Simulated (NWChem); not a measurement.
## Energy and gradient calculation, with input and output: C₄H₁₀Si (part 1 of 2)

The run: energy and gradient calculation of C₄H₁₀Si, SMILES C[Si]1(C)CC1. Method and program: HF/3-21G, RHF (NWChem 7.3.0).

The geometry comes from this level: PBE0-D4/def2-TZVP.

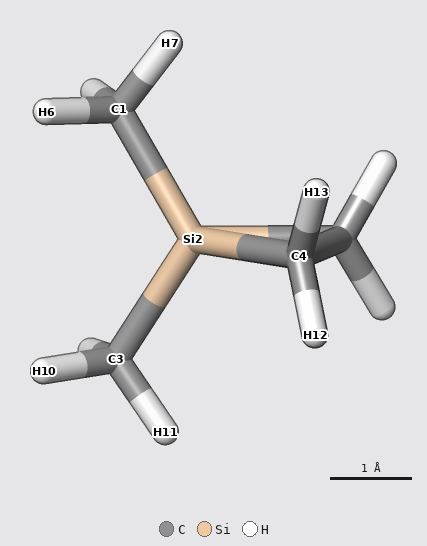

*The structure (stick view, seen at a tilt; atoms are numbered from 1 in the order of the input).*

## The input
```
start input
title "C4H10Si hf"
memory stack 880 mb heap 220 mb global 1100 mb

geometry noautosym nocenter noautoz
C     -1.106600     1.478100     0.623200
Si    -0.059600     0.013400     0.141500
C      0.221200    -1.229200     1.501800
C      1.218300     0.214700    -1.169600
C     -0.063300    -0.556800    -1.609900
H     -0.649900     2.036700     1.444100
H     -1.222100     2.155400    -0.225600
H     -2.102500     1.162600     0.944300
H     -0.724600    -1.646100     1.857000
H      0.728800    -0.772300     2.355100
H      0.840400    -2.052500     1.139600
H      2.132200    -0.371200    -1.138400
H      1.370900     1.180600    -1.642000
H     -0.683100    -0.056000    -2.347700
H      0.078000    -1.607800    -1.843900
end

basis spherical bse
C library 3-21G
Si library 3-21G
H library 3-21G
end

scf
thresh 1e-08
maxiter 80
end

task scf gradient
```

Command:
```bash
nwchem input.nw > input.out
```

## Output
```
Northwest Computational Chemistry Package (NWChem) 7.3.0
             --------------------------------------------------------

           Job information
           ---------------

    nwchem branch   = 7.3.0
    use scalapack   = T
    input           = input.nw
    prefix          = input.
    data base       = ./input.db
    status          = startup
    nproc           =        1

           Memory information
           ------------------

    heap     =     28835834 doubles =      220.0 Mbytes
    stack    =    115343359 doubles =      880.0 Mbytes
    global   =    144179200 doubles =     1100.0 Mbytes (distinct from heap & stack)
    total    =    288358393 doubles =     2200.0 Mbytes
    verify   = yes
    hardfail = no

           Directory information
           ---------------------

  0 permanent = .
  0 scratch   = .

                                NWChem Input Module
                                -------------------

                                    C4H10Si hf
                                    ----------

 Scaling coordinates for geometry "geometry" by  1.889725989
 (inverse scale =  0.529177249)

                             Geometry "geometry" -> ""
                             -------------------------

 Output coordinates in angstroms (scale by  1.889725989 to convert to a.u.)

  No.       Tag          Charge          X              Y              Z
 ---- ---------------- ---------- -------------- -------------- --------------
    1 C                    6.0000    -1.10660000     1.47810000     0.62320000
    2 Si                  14.0000    -0.05960000     0.01340000     0.14150000
    3 C                    6.0000     0.22120000    -1.22920000     1.50180000
    4 C                    6.0000     1.21830000     0.21470000    -1.16960000
    5 C                    6.0000    -0.06330000    -0.55680000    -1.60990000
    6 H                    1.0000    -0.64990000     2.03670000     1.44410000
    7 H                    1.0000    -1.22210000     2.15540000    -0.22560000
    8 H                    1.0000    -2.10250000     1.16260000     0.94430000
    9 H                    1.0000    -0.72460000    -1.64610000     1.85700000
   10 H                    1.0000     0.72880000    -0.77230000     2.35510000
   11 H                    1.0000     0.84040000    -2.05250000     1.13960000
   12 H                    1.0000     2.13220000    -0.37120000    -1.13840000
   13 H                    1.0000     1.37090000     1.18060000    -1.64200000
   14 H                    1.0000    -0.68310000    -0.05600000    -2.34770000
   15 H                    1.0000     0.07800000    -1.60780000    -1.84390000

      Atomic Mass
      -----------

      C                 12.000000
      Si                27.976930
      H                  1.007825

 Effective nuclear repulsion energy (a.u.)     232.4866600490

            Nuclear Dipole moment (a.u.)
            ----------------------------
        X                 Y               Z
 ---------------- ---------------- ----------------
     1.0418059375    -0.6466642333    -2.6522304250

            XYZ format geometry
            -------------------
    15
 geometry
 C                    -1.10660000     1.47810000     0.62320000
 Si                   -0.05960000     0.01340000     0.14150000
 C                     0.22120000    -1.22920000     1.50180000
 C                     1.21830000     0.21470000    -1.16960000
 C                    -0.06330000    -0.55680000    -1.60990000
 H                    -0.64990000     2.03670000     1.44410000
 H                    -1.22210000     2.15540000    -0.22560000
 H                    -2.10250000     1.16260000     0.94430000
 H                    -0.72460000    -1.64610000     1.85700000
 H                     0.72880000    -0.77230000     2.35510000
 H                     0.84040000    -2.05250000     1.13960000
 H                     2.13220000    -0.37120000    -1.13840000
 H                     1.37090000     1.18060000    -1.64200000
 H                    -0.68310000    -0.05600000    -2.34770000
 H                     0.07800000    -1.60780000    -1.84390000

 ==============================================================================
                                internuclear distances
 ------------------------------------------------------------------------------
       center one      |      center two      | atomic units |  angstroms
 ------------------------------------------------------------------------------
    2 Si               |   1 C                |     3.52199  |     1.86376
    3 C                |   2 Si               |     3.52185  |     1.86368
    4 C                |   2 Si               |     3.48065  |     1.84188
    5 C                |   2 Si               |     3.48066  |     1.84189
    5 C                |   4 C                |     2.94675  |     1.55935
    6 H                |   1 C                |     2.06533  |     1.09293
    7 H                |   1 C                |     2.06364  |     1.09203
    8 H                |   1 C                |     2.06531  |     1.09291
    9 H                |   3 C                |     2.06535  |     1.09294
   10 H                |   3 C                |     2.06537  |     1.09295
   11 H                |   3 C                |     2.06354  |     1.09198
   12 H                |   4 C                |     2.05230  |     1.08603
   13 H                |   4 C                |     2.05226  |     1.08601
   14 H                |   5 C                |     2.05216  |     1.08596
   15 H                |   5 C                |     2.05218  |     1.08597
 ------------------------------------------------------------------------------
                         number of included internuclear distances:         15
 ==============================================================================

 ==============================================================================
                                 internuclear angles
 ------------------------------------------------------------------------------
        center 1       |       center 2       |       center 3       |  degrees
 ------------------------------------------------------------------------------
    2 Si               |   1 C                |   6 H                |   111.16
    2 Si               |   1 C                |   7 H                |   110.24
    2 Si               |   1 C                |   8 H                |   111.16
    6 H                |   1 C                |   7 H                |   108.12
    6 H                |   1 C                |   8 H                |   107.92
    7 H                |   1 C                |   8 H                |   108.12
    1 C                |   2 Si               |   3 C                |   114.83
    1 C                |   2 Si               |   4 C                |   119.20
    1 C                |   2 Si               |   5 C                |   119.20
    3 C                |   2 Si               |   4 C                |   119.20
    3 C                |   2 Si               |   5 C                |   119.21
    2 Si               |   4 C                |   5 C                |    64.96
    2 Si               |   3 C                |   9 H                |   111.17
    2 Si               |   3 C                |  10 H                |   111.17
    2 Si               |   3 C                |  11 H                |   110.24
    9 H                |   3 C                |  10 H                |   107.92
    9 H                |   3 C                |  11 H                |   108.11
   10 H                |   3 C                |  11 H                |   108.11
    2 Si               |   4 C                |   5 C                |    64.96
    2 Si               |   4 C                |  12 H                |   120.29
    2 Si               |   4 C                |  13 H                |   120.29
    5 C                |   4 C                |  12 H                |   115.65
    5 C                |   4 C                |  13 H                |   115.64
   12 H                |   4 C                |  13 H                |   111.97
    5 C                |   4 C                |   2 Si               |    64.96
    2 Si               |   5 C                |  14 H                |   120.29
    2 Si               |   5 C                |  15 H                |   120.28
    4 C                |   5 C                |  14 H                |   115.64
    4 C                |   5 C                |  15 H                |   115.64
   14 H                |   5 C                |  15 H                |   111.97
 ------------------------------------------------------------------------------
                            number of included internuclear angles:         30
 ==============================================================================

                      Basis "ao basis" -> "" (spherical)
                      -----
  [basis functions not shown]

 Summary of "ao basis" -> "" (spherical)
 ------------------------------------------------------------------------------
       Tag                 Description            Shells   Functions and Types
 ---------------- ------------------------------  ------  ---------------------
 C                           3-21G                   5        9   3s2p
 Si                          3-21G                   7       13   4s3p
 H                           3-21G                   2        2   2s

                                 NWChem SCF Module
                                 -----------------

                                    C4H10Si hf

  ao basis        = "ao basis"
  functions       =    69
  atoms           =    15
  closed shells   =    24
  open shells     =     0
  charge          =   0.00
  wavefunction    = RHF
  input vectors   = atomic
  output vectors  = ./input.movecs
  use symmetry    = F
  symmetry adapt  = F

 Summary of "ao basis" -> "ao basis" (spherical)
 ------------------------------------------------------------------------------
       Tag                 Description            Shells   Functions and Types
 ---------------- ------------------------------  ------  ---------------------
 C                           3-21G                   5        9   3s2p
 Si                          3-21G                   7       13   4s3p
 H                           3-21G                   2        2   2s

 Forming initial guess at       0.0s

      Superposition of Atomic Density Guess
      -------------------------------------

 Sum of atomic energies:        -442.15025303

      Non-variational initial energy
      ------------------------------

 Total energy =    -445.495504
 1-e energy   =   -1066.365816
 2-e energy   =     388.383652
 HOMO         =      -0.253031
 LUMO         =       0.109968

 Starting SCF solution at       0.2s

 ----------------------------------------------
         Quadratically convergent ROHF

 Convergence threshold     :          1.000E-08
 Maximum no. of iterations :           80
 Final Fock-matrix accuracy:          1.000E-10
 ----------------------------------------------

              iter       energy          gnorm     gmax       time
             ----- ------------------- --------- --------- --------
                 1     -443.7695736718  7.12D-01  1.81D-01      0.5
                 2     -443.8083372912  1.85D-01  4.69D-02      0.7
                 3     -443.8115271703  7.06D-03  1.50D-03      1.4
                 4     -443.8115325258  2.58D-05  6.77D-06      2.5
                 5     -443.8115325259  9.69D-10  2.59D-10      4.3

       Final RHF  results
       ------------------

         Total SCF energy =   -443.811532525884
      One-electron energy =  -1070.727036754009
      Two-electron energy =    394.428844179108
 Nuclear repulsion energy =    232.486660049017

        Time for solution =      4.1s

             Final eigenvalues
             -----------------

              1
    1  -68.2904
    2  -11.1512
    3  -11.1512
    4  -11.1430
    5  -11.1427
    6   -6.0942
    7   -4.1922
    8   -4.1900
    9   -4.1891
   10   -1.0353
   11   -0.9534
   12   -0.9340
   13   -0.7946
   14   -0.6475
   15   -0.6119
   16   -0.5712
   17   -0.5651
   18   -0.5489
   19   -0.5447
   20   -0.5304
   21   -0.4905
   22   -0.4356
   23   -0.3940
   24   -0.3334
   25    0.2095
   26    0.2293
   27    0.2513
   28    0.2711
   29    0.2915
   30    0.2963
   31    0.3191
   32    0.3358
   33    0.3580
   34    0.3586

                       ROHF Final Molecular Orbital Analysis
                       -------------------------------------

 Vector   10  Occ=2.000000D+00  E=-1.035346D+00
              MO Center=  4.4D-01, -1.3D-01, -1.1D+00, r^2= 1.9D+00
   Bfn.  Coefficient  Atom+Function         Bfn.  Coefficient  Atom+Function
  ----- ------------  ---------------      ----- ------------  ---------------
    37      0.392076   4 C  s                46      0.392114   5 C  s
    15      0.153001   2 Si s

 Vector   11  Occ=2.000000D+00  E=-9.533689D-01
              MO Center= -3.4D-01,  9.5D-02,  8.3D-01, r^2= 4.0D+00
   Bfn.  Coefficient  Atom+Function         Bfn.  Coefficient  Atom+Function
  ----- ------------  ---------------      ----- ------------  ---------------
     6      0.425121   1 C  s                28      0.425454   3 C  s

 Vector   12  Occ=2.000000D+00  E=-9.339744D-01
              MO Center= -4.5D-01,  1.3D-01,  1.1D+00, r^2= 3.8D+00
   Bfn.  Coefficient  Atom+Function         Bfn.  Coefficient  Atom+Function
  ----- ------------  ---------------      ----- ------------  ---------------
     6      0.460723   1 C  s                28     -0.460418   3 C  s

 Vector   13  Occ=2.000000D+00  E=-7.945763D-01
              MO Center=  6.2D-01, -1.8D-01, -1.5D+00, r^2= 2.3D+00
   Bfn.  Coefficient  Atom+Function         Bfn.  Coefficient  Atom+Function
  ----- ------------  ---------------      ----- ------------  ---------------
    37      0.513710   4 C  s                46     -0.513669   5 C  s

 Vector   14  Occ=2.000000D+00  E=-6.474967D-01
              MO Center=  2.2D-01, -6.8D-02, -5.3D-01, r^2= 3.9D+00
   Bfn.  Coefficient  Atom+Function         Bfn.  Coefficient  Atom+Function
  ----- ------------  ---------------      ----- ------------  ---------------
    15      0.299037   2 Si s                11     -0.231096   2 Si s
    45      0.183670   5 C  pz               49      0.150982   5 C  pz

 Vector   15  Occ=2.000000D+00  E=-6.119134D-01
              MO Center=  5.2D-01, -1.5D-01, -1.3D+00, r^2= 2.9D+00
   Bfn.  Coefficient  Atom+Function         Bfn.  Coefficient  Atom+Function
  ----- ------------  ---------------      ----- ------------  ---------------
    35      0.213759   4 C  py               44      0.213853   5 C  py
    39      0.185917   4 C  py               48      0.186003   5 C  py

 Vector   16  Occ=2.000000D+00  E=-5.711849D-01
              MO Center= -3.1D-01,  8.6D-02,  7.4D-01, r^2= 4.6D+00
   Bfn.  Coefficient  Atom+Function         Bfn.  Coefficient  Atom+Function
  ----- ------------  ---------------      ----- ------------  ---------------
     5      0.191622   1 C  pz               26      0.184733   3 C  py
    52     -0.179113   7 H  s                60     -0.179087  11 H  s
     9      0.172635   1 C  pz               30      0.170028   3 C  py
    53     -0.155274   7 H  s                61     -0.155246  11 H  s
     4     -0.151943   1 C  py
```

The NWChem run behind this (15 atoms in its input) took 6 s (wall time) on one thread of AMD EPYC 7R13 (Zen 3). The host was shared with other jobs.
